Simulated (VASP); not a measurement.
# Density of states by layer: Ta(110)

A slab of 7 layers with Ta(110) faces, relaxed. Computed with PBEsol in VASP (a plane-wave cutoff of 320 eV and 13 × 13 × 1 k-points). The map gives each layer's density of states an atom. Energies come in steps of 0.2 eV.

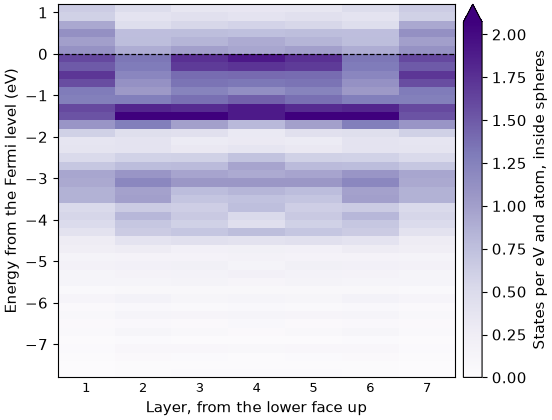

On average between 0 and 1 eV the outermost layers have 0.95 states per eV and atom, the middle layer 0.72. Spin–orbit coupling is left out.

The run (VASP, SCF, PBEsol, Ta, 7 atoms, k-mesh 13×13×1, cutoff 320 eV) took 38 s on 4 MPI ranks of AMD EPYC 7R43 (Zen 3), shared host.
